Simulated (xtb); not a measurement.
# SiBrClF2: polarizability calculation

The run: polarizability calculation of SiBrClF2. Method and program: PTB (xtb 6.7.1 later snapshot).

The geometry comes from this level: PBE0-D4/def2-TZVP.

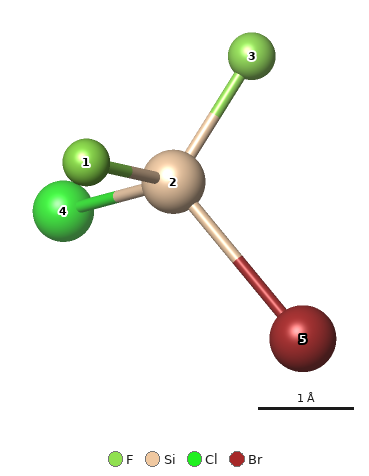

**Figure 1.** The structure as given in the input (ball-and-stick view, seen at a tilt; atoms are numbered from 1 in the order of the input). Bond lengths as drawn: Br–Si 2.17 Å, Cl–Si 2.01 Å and F–Si 1.57 Å.

## Input file (struc.xyz)
```
5

F      1.30650    -0.98960     0.15170
Si     0.02620    -0.08240     0.06130
F     -0.67880    -0.11500     1.46570
Cl    -1.22140    -0.84140    -1.31850
Br     0.61740     1.95490    -0.40160
```

## File .CHRG
```
0
```

## File .UHF
```
0
```

Launched with:
```bash
xtb struc.xyz --alpha --ptb > run.log 2> xtb.err
```

## Output
```
* xtb version 6.7.1
   ID    Z sym.   atoms
    1    9 F      1, 3
    2   14 Si     2
    3   17 Cl     4
    4   35 Br     5

           -------------------------------------------------
          |                Calculation Setup                |
           -------------------------------------------------

          program call               : xtb struc.xyz --alpha --ptb
          coordinate file            : struc.xyz
          omp threads                :                     1

           -------------------------------------------------
          |                      P T B                      |
           -------------------------------------------------

                              @@@ @

          ...................................................
          :                      SETUP                      :
          :.................................................:
          :  # atomic orbitals                  65          :
          :  # shells                           25          :
          :  # electrons                        32          :
          :  # open shells                       0          :
          :  max. iterations                     2          :
          :  Hamiltonian                       PTB          :
          :  PC potential                    false          :
          :  electronic temp.          300.0000000     K    :
          :  -> integral cutoff          0.2500000E+02      :
          :  verbosity level                     2          :
          ...................................................

          --- Calculation progress: ---
              1st iteration...
              2nd iteration...
          --- Two-step SCF done. ---

           -------------------------------------------------
          |                Property Printout                |
           -------------------------------------------------

    * Orbital Energies and Occupations

         #    Occupation            Energy/Eh            Energy/eV
      -------------------------------------------------------------
         1        2.0000           -1.3616542             -37.0525
       ...           ...                  ...                  ...
         4        2.0000           -0.9711846             -26.4273
         5        2.0000           -0.8190434             -22.2873
         6        2.0000           -0.6613728             -17.9969
         7        2.0000           -0.6481986             -17.6384
         8        2.0000           -0.6445328             -17.5386
         9        2.0000           -0.5922568             -16.1161
        10        2.0000           -0.5702788             -15.5181
        11        2.0000           -0.5435859             -14.7917
        12        2.0000           -0.4930296             -13.4160
        13        2.0000           -0.4711439             -12.8205
        14        2.0000           -0.4686605             -12.7529
        15        2.0000           -0.4338503             -11.8057
        16        2.0000           -0.4330561             -11.7841 (HOMO)
        17                          0.0912678               2.4835 (LUMO)
        18                          0.0942143               2.5637
        19                          0.1229332               3.3452
        20                          0.1591089               4.3296
        21                          0.1665293               4.5315
        22                          0.1832958               4.9877
        23                          0.2312130               6.2916
        24                          0.2380779               6.4784
        25                          0.2698428               7.3428
        26                          0.2744957               7.4694
        27                          0.3363184               9.1517
       ...                                ...                  ...
        65                         62.6395903            1704.5100
      -------------------------------------------------------------
                  HL-Gap            0.5243238 Eh           14.2676 eV
             Fermi-level            0.0000000 Eh            0.0000 eV

    * Atomic partial charges (q)     Shell populations (p)
    ------------------------------------------------------------------------------------
      #  sym   q                     1          2          3          4          5
    ------------------------------------------------------------------------------------
      1  F    -0.28882               1.32578    0.47093    3.95307    1.52527    0.01376
      2  Si    0.72070               0.53200    0.08680    1.32214    0.39190    0.94646
      3  F    -0.28855               1.32578    0.47093    3.95280    1.52529    0.01374
      4  Cl   -0.08610               1.31513    0.50770    4.06405    1.16420    0.03502
      5  Br   -0.05723               1.43676    0.40534    4.01993    1.14071    0.05449
    ------------------------------------------------------------------------------------
      total:   0.00000

Wiberg/Mayer (AO) data.
largest (>0.10) Wiberg bond orders for each atom

 ---------------------------------------------------------------------------
     #   Z sym  total        # sym  WBO       # sym  WBO       # sym  WBO
 ---------------------------------------------------------------------------
     1   9      1.127 --     2      1.059
     2  14      4.134 --     3      1.060     1      1.059     5      1.035
                             4      0.980
     3   9      1.127 --     2      1.060
     4  17      1.063 --     2      0.980
     5  35      1.139 --     2      1.035
 ---------------------------------------------------------------------------

Topologies differ in total number of bonds
Writing topology from bond orders to xtbtopo.mol

 --------------------------------------
    Molecular dipole moment (a.u.)
    X        Y        Z
 --------------------------------------
   -0.0585   0.2439  -0.2490
 --------------------------------------
    Total dipole moment (a.u. / Debye):
    0.3535   0.8984

 --------------------------------------
    Molecular quadrupole tensor: (a.u.)
         X         Y         Z
    X   -1.2407
    Y    2.0216    2.5075
    Z    0.5622   -0.5932   -1.2668

 --------------------------------------
    Numerical polarizability tensor: (a.u.)
         X         Y         Z
    X   38.3640    5.6142    2.8814
    Y    5.6142   46.4509    0.2379
    Z    2.8814    0.2379   38.1816
 --------------------------------------
    Total isotropic dipole polarizability (a.u. / Å³):
   40.9988   6.0754

------------------------------------------------------------------------
------------------------------------------------------------------------
 total:
 *  cpu-time:     0 d,  0 h,  0 min,  0.017 sec
 * ratio c/w:     1.000 speedup
 SCF:
 *  cpu-time:     0 d,  0 h,  0 min,  0.016 sec
 * ratio c/w:     1.000 speedup
```

## Standard error
```
normal termination of xtb
```

## Results in brief

- outcome: converged
- electrons treated: 32
- HOMO: −11.78 eV
- LUMO: 2.48 eV
- dipole moment: 0.90 D
- hardware: 1 thread of Arm Neoverse V2, 24 GiB of memory available, shared host
- peak memory: 0.073 GiB
